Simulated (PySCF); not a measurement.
```xyz
11
charge 0, multiplicity 1
Cl    2.3131   -2.0523   -0.0679
B     1.7684   -0.3397   -0.4348
Cl    2.9152    0.7568   -1.0284
C     0.3471    0.0515   -0.0627
C    -0.5648   -0.7956    0.6302
C    -1.7180   -0.2056    1.0449
S    -1.7341    1.5594    0.5924
C    -0.1138    1.3785   -0.0243
H    -0.3521   -1.8659    0.7853
H    -2.3818   -0.6121    1.8094
H     0.4606    2.1369   -0.4935
```

Geometry: a frame of a GFN2-xTB molecular-dynamics simulation, not a minimum.

Describe the molecule in this file.

The molecule is C4H3BCl2S. Its SMILES string is `ClB(Cl)c1ccsc1`. Independent rings (smallest set): 1 of 5 members, 1 of them aromatic. Coordination, clear cases only: 1 B trigonal planar; 2 C trigonal planar; 1 S bent.

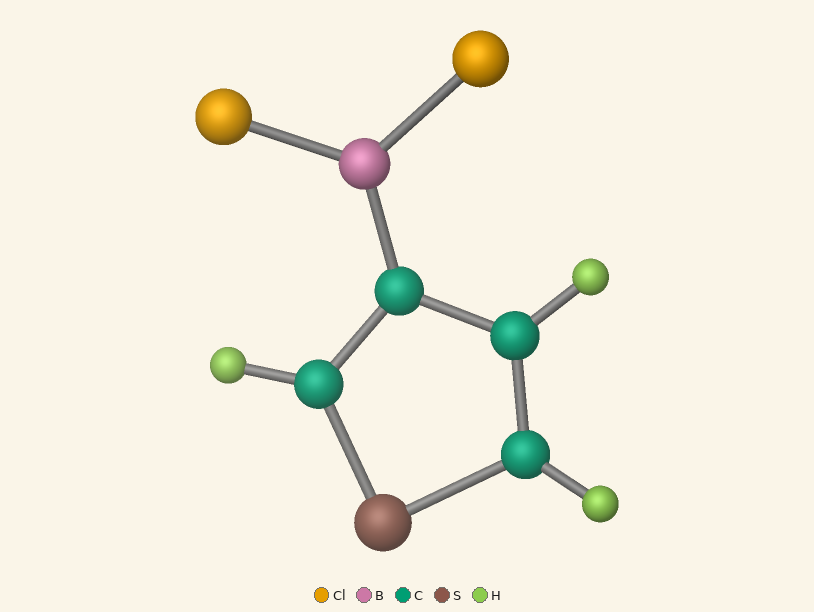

The PBE0/pcSseg-1 NMR shielding run behind this (11 atoms in its input) took 61 s of wall time on one thread (processor not recorded).
